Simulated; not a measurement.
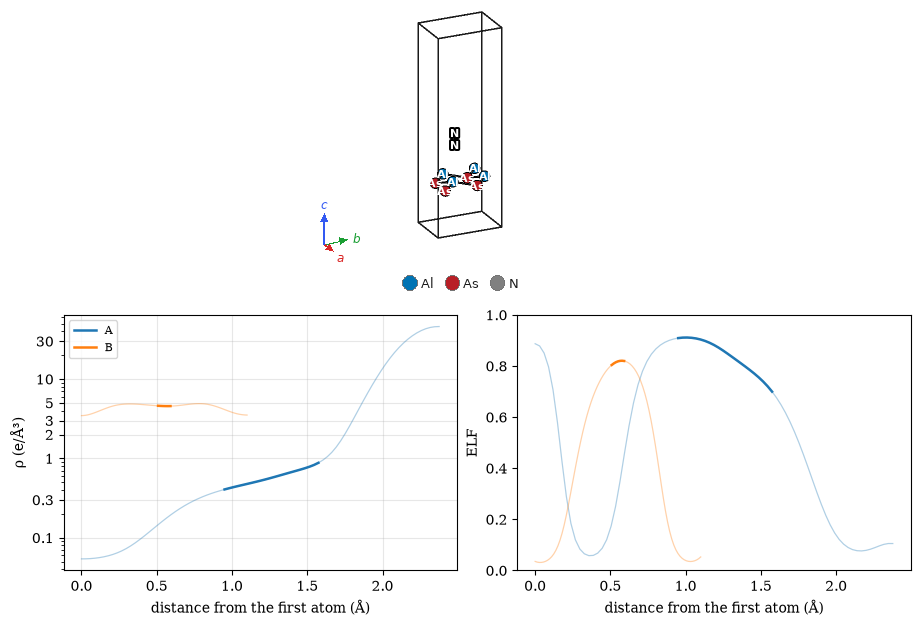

The picture shows: Al₂As₂N (slab). Valence electron density and ELF along straight lines between neighbouring atoms. Thin, pale parts lie inside the atomic spheres. The structure is drawn too.

A point of a scan over the structure, not its minimum; not relaxed (largest force 0.5 eV/Å); PAW files of the earlier set (soft_1).

All numbers below come from DFT PBE+D3(BJ), scalar-relativistic, plane waves, PAW.

Core electrons are frozen (PAW), and the valence fields are smoothed inside the atomic spheres.

Which curve belongs to which contact (Al–As and N–N)? The first atom named is at distance zero.

Answer. Curve A: Al–As (2.38 Å): the density is about 0.52 e/Å³ at the midpoint; the ELF peaks at about 0.90 between the atoms; a covalent bond. Curve B: N–N (1.10 Å): the density is about 4.6 e/Å³ at the midpoint; the ELF peaks at about 0.80 between the atoms (inside overlapping PAW spheres, so only a guide); a multiple bond.

Run time: the PBE+D3(BJ) single point behind this (10 atoms in its input) took 84 s of wall time on one thread of Arm Neoverse V2, with a peak memory of 1.1 GiB. The host was shared, so the time is rough. The program was a development build.
